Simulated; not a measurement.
# Simulated STM of Fe monolayer on Ta(100), started ferromagnetic, part 3 of 3

Wanted: filled- and empty-state images of Fe monolayer on Ta(100), started ferromagnetic.

Plane-wave DFT, PBE, built-in PAW (the session's first sound run).

So far, work function, upper face (eV): step 2 (relaxation) 4.22.

### 3. Band densities for the images (continued)

Level of this step: plane-wave DFT, PBE, built-in PAW; Tersoff-Hamann images.

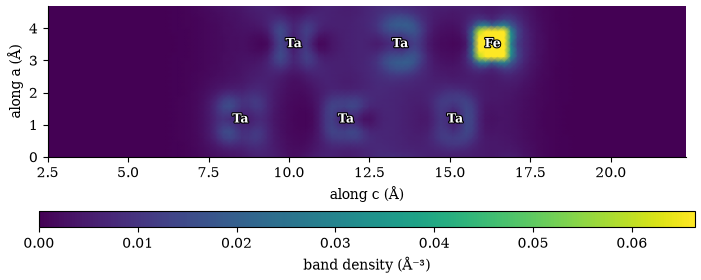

Band density in the ca plane at fractional y = 0.000, with atoms of Ta and Fe within 0.2 Å of it. The map starts off the cell's origin, so that atoms lie inside it. The far vacuum is left out of the map.

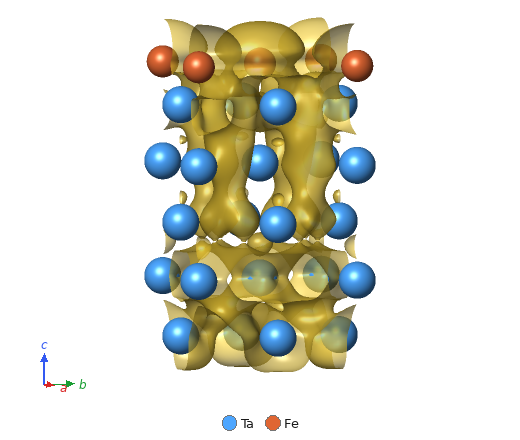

Surface of band density = 0.0046 Å⁻³, which holds about 70 % of the integral of its size.

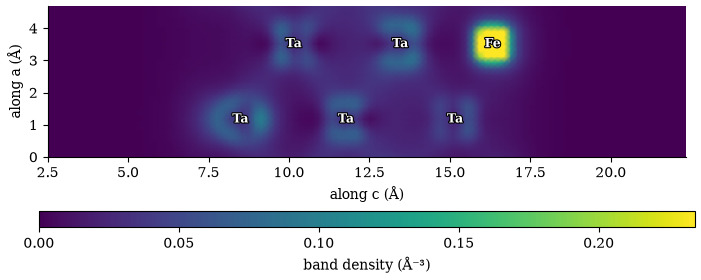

Band density in the ca plane at fractional y = 0.000, with atoms of Ta and Fe within 0.2 Å of it. The map starts off the cell's origin, so that atoms lie inside it. The far vacuum is left out of the map.

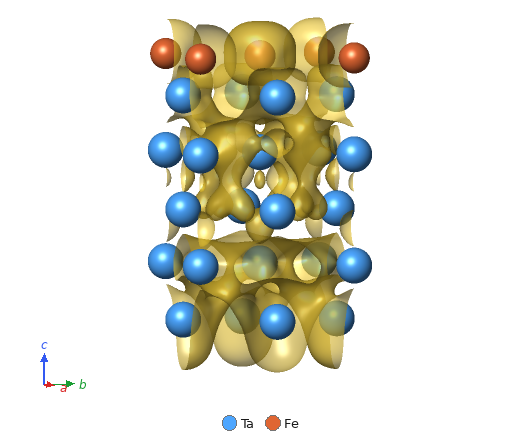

Surface of band density = 0.022 Å⁻³, which holds about 70 % of the integral of its size.

By hand: a state at energy E under a flat barrier decays with κ = 0.512 √(barrier in eV) Å⁻¹. For the window at +0.1 V the mean barrier is 4.21 − (+0.05) = 4.16 eV, so κ = 1.05 Å⁻¹ for states at the zone centre; the fit gives 1.15 Å⁻¹. It is larger, as for states with momentum along the surface, which decay faster.

Over the biases and setpoints the corrugation runs from 0.011 to 0.23 Å.

### 4. The same run with other settings

A run with a changed input: it repeats the earlier run that gave the images with kpoints.mp_grid.grid from [14, 14, 1] to [3, 3, 1]; its output block differs too.

File input.yaml:

```yaml
crystal:
  lattice:
    - [4.6810468915, 0.0, 0.0]
    - [0.0, 4.6810468915, 0.0]
    - [0.0, 0.0, 25.0530352941]
  atoms:
    - { symbol: Ta, position: [0.0, 0.5, 0.3392802469] }
    - { symbol: Ta, position: [0.5, 0.0, 0.3392802469] }
    - { symbol: Ta, position: [0.0, 0.0, 0.4053401067] }
    - { symbol: Ta, position: [0.5, 0.5, 0.4053401067] }
    - { symbol: Ta, position: [0.0, 0.5, 0.4701189635] }
    - { symbol: Ta, position: [0.5, 0.0, 0.4701189635] }
    - { symbol: Ta, position: [0.0, 0.0, 0.5374168395] }
    - { symbol: Ta, position: [0.5, 0.5, 0.5374168395] }
    - { symbol: Ta, position: [0.0, 0.5, 0.6054706686] }
    - { symbol: Ta, position: [0.5, 0.0, 0.6054706686] }
    - { symbol: Fe, position: [0.0, 0.0, 0.6518866853], spin: 3.0 }
    - { symbol: Fe, position: [0.5, 0.5, 0.6518866853], spin: 3.0 }
magnetization:
  spin_polarized: true
kpoints:
  mp_grid: { grid: [3, 3, 1] }
hamiltonian:
  xc: pbe
scf:
  occupations: { method: fermi_dirac, width: 0.05 }
  convergence: { dr2_threshold: 1.0e-09 }
  n_extra_bands: 25
efield:
  axis: 3
  dipole_correction: true
  ramp_position: 0.97
  ramp_width: 0.06
output:
  band_densities: [{ e_range: [-0.5, 0] }, { e_range: [0, 0.5] }]
  write_potential: true
  write_density: true
  volumetric_format: npy
```

Started as:

```bash
$ dft run input.yaml --threads 4 --pin off --max-ram 6144MiB --backend cpu --events-out ev --progress --plain --runs-dir out
```

Numbers of over 12 decimals in the logs are rounded to 6 here.

The program printed:

```text
[...]
Crystal: 12 atoms, lattice volume = 548.967 Å³
Basis set: ecut = 420 eV, 10723 PW (Γ)
Bands: 106, of which v1, the nominal top of the filled ones, is band 81 counted from 1 (80 counted from 0)
Symmetry: 16 space group operations
k-points: 3 of 9
[...]
Starting moments: Σ|m| = 6 μB on 2 of 12 sites
[...]
SCF iter   1: F=—  HF=-108284.484394 eV  |F-HF|=—  |Δ(HF+E_count)|=         —  Δρ=2.36e-2 (↑2.36e-2 ↓2.20e-2)  dr2=1.31e2  dr2_m=1.72e-1  M=5.189 μB ∫|m|=6.280 μB  β_m=1.00  ethr=3.10e-3  p=0.000 e·Å  D=1.30e-6 V/Å  ΔV_dip=-0.00 eV  dr2_dipole=1.02e1  V_vac-E_F(+/−)=7.24/7.24 eV  ⟨swp⟩=8.2  Hψ=2872  notcnv=0  defer=7
[...]
SCF iter  18: F=-108276.505485 eV  HF=-108276.505485 eV  |F-HF|=5.09e-10  |Δ(HF+E_count)|=  2.04e-10  Δρ=1.40e-7 (↑6.46e-8 ↓1.40e-7)  dr2=3.75e-10  dr2_m=1.57e-11  M=5.259 μB ∫|m|=6.650 μB  ethr=1.00e-12  p=-0.030 e·Å  D=-9.92e-3 V/Å  ΔV_dip=0.25 eV  dr2_dipole=7.47e-11  V_vac-E_F(+/−)=4.23/3.98 eV  ⟨swp⟩=14.7  Hψ=2711  notcnv=0
SCF 1 converged in 18 iterations: F = -108276.505485 eV  dr2 = 3.75e-10
[...]
SCF converged after 18 iterations
Magnetization: 5.2591 μB (83.6296 up, 78.3704 down)
Absolute magnetization: 6.6538 μB (∫|ρ↑−ρ↓|, with the PAW one-centre terms)
[...]
Per-site moments (μB) at R_I (Å): [(0.048915, 1.182449), (0.048915, 1.182449), (0.00340552, 1.174856), (0.00340552, 1.174856), (0.060118, 1.174856), (0.060118, 1.174856), (0.190589, 1.182975), (0.190589, 1.182975), (-0.166529, 1.078062), (-0.166529, 1.078062), (2.281352, 1.078062), (2.281352, 1.078062)]
Free energy (F): -108276.505485 eV
[...]
Internal energy: -108276.356954 eV  (E = F + TS)
E sigma→0 (E₀):  -108276.431220 eV
Entropy (-TS):   -0.148531 eV (-12.378 meV/atom)
Fermi energy:    4.579195 eV
Dipole field:    D = -0.009914 V/Å  (p = -0.030078 e·Å, saw-weighted, corrected)
Work function:   Φ+ = 4.2262 eV   Φ− = 3.9778 eV
[...]
--- Band table (eV; the first three rows and the last of 6) ---
  k-point 0 ↑: bands = [... 77 lower, 3.7841, 4.3361, 4.3361, 4.3573, 4.9322, 4.9322, 4.9713, 4.9713, ... 21 higher]
  k-point 1 ↑: bands = [... 77 lower, 3.5266, 3.5548, 3.6987, 3.8915, 3.9822, 4.1351, 4.4398, 4.4766, ... 21 higher]
  k-point 2 ↑: bands = [... 77 lower, 3.7836, 4.0507, 4.2049, 4.2804, 4.5389, 4.5560, 4.5777, 4.6322, ... 21 higher]
  k-point 2 ↓: bands = [... 77 lower, 4.5286, 4.6685, 4.6876, 4.8345, 4.8555, 4.8976, 5.0343, 5.1253, ... 21 higher]
--- Band densities, each state counted as filled ---
  window                                       electrons  max residual (eV)  cut levels
  e_range: [-0.5, 0]                 3.888889 + 2.222222             2.4e-6           0
  e_range: [0, 0.5]                  3.555556 + 6.222222             1.1e-5           0
```

It took 18 s on 4 threads of Intel Xeon Platinum 8259CL at 2.50GHz (Skylake/Cascade Lake), shared host; peak memory 1.6 GiB; 68 s of CPU time.

| quantity | this run | earlier run | difference |
| --- | --- | --- | --- |
| work function, upper face (eV) | 4.226 | 4.214 | 0.012 |
| work function, lower face (eV) | 3.978 | 3.998 | -0.020 |
| dipole along the normal (e·Å) | -0.03008 | -0.02615 | -0.0039 |
| total moment (μB) | 5.259 | 3.924 | 1.3 |
| decay constant at -0.5 V (Å⁻¹) | 1.137 | 1.121 | 0.016 |
| corrugation at -0.5 V, setpoint from 3 Å (Å) | 0.1399 | 0.08624 | 0.054 |
| corrugation at -0.5 V, setpoint from 3 Å, polarised tip (Å) | 0.1639 | 0.1475 | 0.016 |
| decay constant at +0.5 V (Å⁻¹) | 1.046 | 1.078 | -0.032 |
| corrugation at +0.5 V, setpoint from 3 Å (Å) | 0.1423 | 0.1662 | -0.024 |

What moves beyond 0.01 in its unit (for the dipole 0.5 % and 5e-5 e·Å, for corrugations under 0.1 Å a tenth of their size): total moment (+1.34 μB), dipole along the normal (-0.00393 e·Å), corrugation at -0.5 V, setpoint from 3 Å (+0.0537 Å), decay constant at +0.5 V (-0.0319 Å⁻¹) and corrugation at +0.5 V, setpoint from 3 Å (-0.024 Å), among others.

The change shows in the results, which are not taken further.

### 5. The same run with other settings

An input spoilt on purpose, to show how the run answers: it repeats the earlier run that gave the images with scf.occupations from method: fermi_dirac, width: 0.05 removed, and scf.max_iter set to 75; its output block differs too.

Changes to input.yaml since step 4:

```diff
@@ -21,3 +21,3 @@
 kpoints:
-  mp_grid: { grid: [3, 3, 1] }
+  mp_grid: { grid: [14, 14, 1] }
 hamiltonian:
@@ -25,5 +25,5 @@
 scf:
-  occupations: { method: fermi_dirac, width: 0.05 }
   convergence: { dr2_threshold: 1.0e-09 }
   n_extra_bands: 25
+  max_iter: 75
 efield:
```

The program printed:

```text
Error: YAML parse error: `scf.occupations.method` is required: fixed only where the cell keeps a band gap throughout the run, explicit beside scf.occupations.values (under evaluate: without them), else a smearing such as fermi_dirac (scf.occupations.width is optional; its entry in the input reference gives the default)
```

Run time: 0.03 s. Hardware: 4 threads; peak memory 0.028 GiB.

The program refused the input before any cycle.

The program's message: “Error: YAML parse error: `scf.occupations.method` is required: fixed only where the cell keeps a band gap throughout the run, explicit beside scf.occupations.values (under evaluate: without them), els …”

The fault put into the input: no occupation method.

### 6. Outcome

| Quantity | Value |
| --- | --- |
| work function | 4.21 eV |
| filled states, sample bias -0.1 V, setpoint the mean density at 3 Å | corrugation 0.079 Å, highest over Fe |
| filled states, sample bias -0.1 V, setpoint the mean density at 4.5 Å | corrugation 0.011 Å, highest over Fe |
| filled states, sample bias -0.5 V, setpoint the mean density at 3 Å | corrugation 0.086 Å, highest over Fe |
| filled states, sample bias -0.5 V, setpoint the mean density at 4.5 Å | corrugation 0.015 Å, highest over Fe |
| filled states, sample bias -1 V, setpoint the mean density at 3 Å | corrugation 0.099 Å, highest over Fe |
| filled states, sample bias -1 V, setpoint the mean density at 4.5 Å | corrugation 0.017 Å, highest over Fe |
| empty states, sample bias +0.1 V, setpoint the mean density at 3 Å | corrugation 0.16 Å, highest over Fe |
| empty states, sample bias +0.1 V, setpoint the mean density at 4.5 Å | corrugation 0.043 Å, highest over Fe |
| empty states, sample bias +0.5 V, setpoint the mean density at 3 Å | corrugation 0.17 Å, highest over Fe |
| empty states, sample bias +0.5 V, setpoint the mean density at 4.5 Å | corrugation 0.043 Å, highest over Fe |
| empty states, sample bias +1 V, setpoint the mean density at 3 Å | corrugation 0.23 Å, highest over Fe |
| empty states, sample bias +1 V, setpoint the mean density at 4.5 Å | corrugation 0.065 Å, highest over Fe |

What this shows: The bright spots lie over Fe in the filled states and over Fe in the empty states, with corrugations from 0.011 to 0.23 Å. Between 3 and 5 Å the density falls as exp(−2κz) with κ from 1.04 to 1.15 Å⁻¹, so the current drops by a factor of 8.0 to 10 per ångström. A spin-polarised tip changes the corrugation; over all biases run the largest change is from 0.086 to 0.15 Å. Windows of 0.1 eV or less hold few states of the mesh, so their images are sensitive to sampling. The Tersoff-Hamann model takes an s-wave tip and leaves out forces between tip and sample. The in-plane cell was held at the value typed in, not relaxed. The magnetic order is the one reached from the typed start; other orders were not compared. Spin-orbit coupling is left out, which matters for the bands of elements this heavy.

[Logs are printed without paths, hosts, clocks, repeated set-up lines and the standing remarks that a program may print on its own settings, such as how far it seeks lower states.]

[Hosts, paths, dates, database ids (printed as entryN), source tags and the programs' standing remarks are cut or masked in the printed files.]
